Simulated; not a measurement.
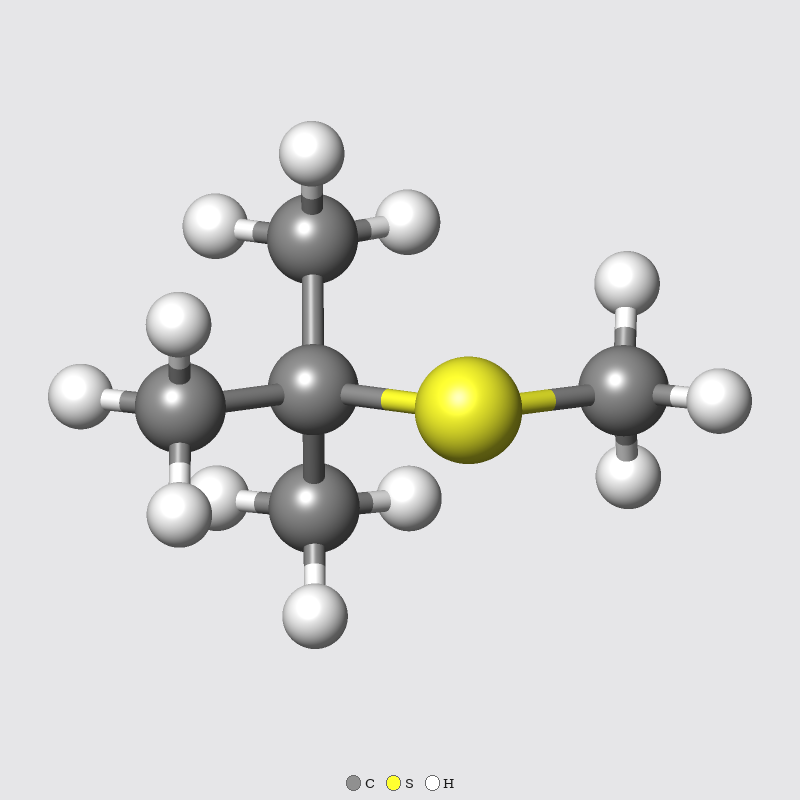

Simulated data, not a measurement (program: the program).

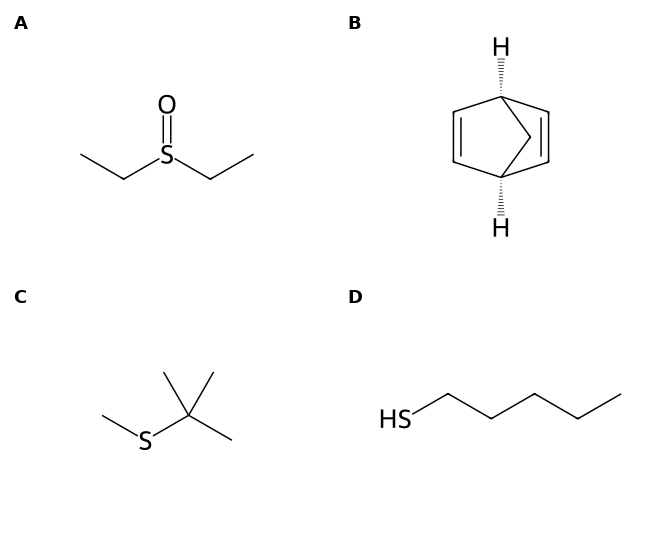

> The first picture shows one of the molecules drawn in the second. Which?

C, `CSC(C)(C)C`.

Timing: 4 timed runs behind this took 8.5 to 31 s of wall time each, on 2 threads of AMD EPYC 7R13, plus one NVIDIA H100 GPU for 2 of the runs. Shared hosts and GPUs; development build.
